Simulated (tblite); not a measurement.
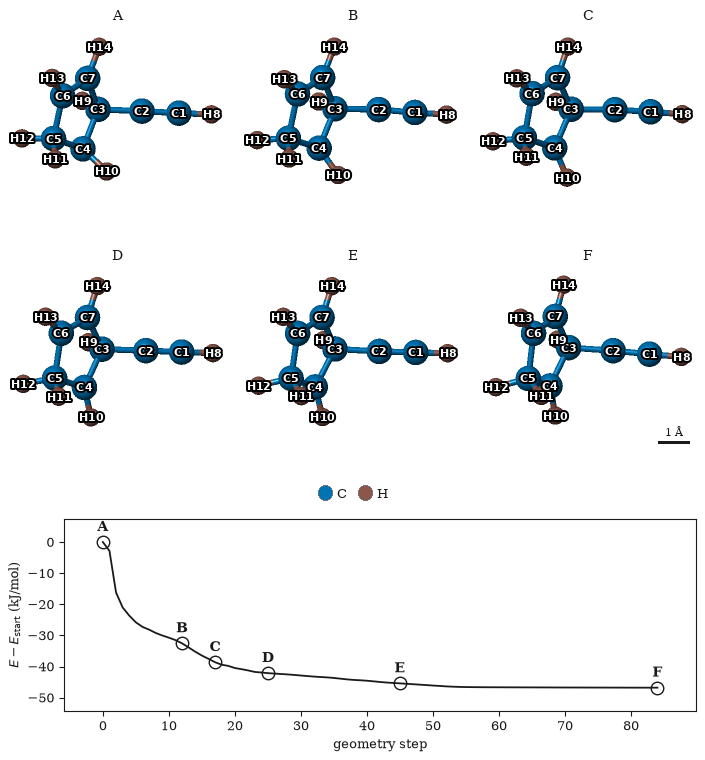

Frames of a relaxation of C7H7 (multiplicity 2), marked on the history of the run. The picture is a ball-and-stick view, seen at a tilt.

Method: GFN2-xTB geometry optimisation, gas phase (tblite). 

### Describe the path.

The energy falls by 46.8 kJ/mol in 84 geometry steps. The largest move after the best rigid fit is that of H10, 1.05 Å. Largest moves by element: H 1.05 Å, C 0.24 Å. Near-neighbour distances that change, for instance: C4–H10 1.104 → 1.072 Å, C1–H8 1.078 → 1.049 Å, C5–C6 1.471 → 1.500 Å, C1–C2 1.225 → 1.197 Å. Among the angles between lasting bonds that change: C5–C4–H10 115.3° → 124.7°, C3–C4–H10 116.3° → 123.9°, C5–C6–H13 128.7° → 121.7°. The run took 0.32 s on 1 thread of Arm Neoverse V2, with other jobs on the host. From step 0 to 12: H10 moves most (0.23 Å), energy −32.5 kJ/mol. From step 12 to 17: H10 moves most (0.30 Å), energy −6.08 kJ/mol. From step 17 to 25: H10 moves most (0.25 Å), energy −3.50 kJ/mol. From step 25 to 45: H atoms move most (0.25 Å), energy −3.28 kJ/mol. From step 45 to 84: H8 moves most (0.22 Å), energy −1.38 kJ/mol.

```json
{"step": "0", "E − E(0), kJ/mol": "0.00"}
{"step": "1", "E − E(0), kJ/mol": "-2.83"}
{"step": "2", "E − E(0), kJ/mol": "-16.22"}
{"step": "3", "E − E(0), kJ/mol": "-21.02"}
{"step": "4", "E − E(0), kJ/mol": "-23.63"}
{"step": "5", "E − E(0), kJ/mol": "-25.79"}
{"step": "6", "E − E(0), kJ/mol": "-27.24"}
{"step": "7", "E − E(0), kJ/mol": "-28.14"}
{"step": "8", "E − E(0), kJ/mol": "-29.19"}
{"step": "9", "E − E(0), kJ/mol": "-30.02"}
{"step": "10", "E − E(0), kJ/mol": "-30.72"}
{"step": "14", "E − E(0), kJ/mol": "-35.24"}
{"step": "18", "E − E(0), kJ/mol": "-39.40"}
{"step": "22", "E − E(0), kJ/mol": "-41.24"}
{"step": "26", "E − E(0), kJ/mol": "-42.25"}
{"step": "29", "E − E(0), kJ/mol": "-42.69"}
{"step": "33", "E − E(0), kJ/mol": "-43.36"}
{"step": "37", "E − E(0), kJ/mol": "-44.12"}
{"step": "41", "E − E(0), kJ/mol": "-44.74"}
{"step": "45", "E − E(0), kJ/mol": "-45.40"}
{"step": "49", "E − E(0), kJ/mol": "-45.95"}
{"step": "53", "E − E(0), kJ/mol": "-46.46"}
{"step": "57", "E − E(0), kJ/mol": "-46.63"}
{"step": "61", "E − E(0), kJ/mol": "-46.67"}
{"step": "65", "E − E(0), kJ/mol": "-46.69"}
{"step": "68", "E − E(0), kJ/mol": "-46.71"}
{"step": "72", "E − E(0), kJ/mol": "-46.74"}
{"step": "76", "E − E(0), kJ/mol": "-46.75"}
{"step": "80", "E − E(0), kJ/mol": "-46.77"}
{"step": "84", "E − E(0), kJ/mol": "-46.78"}
```
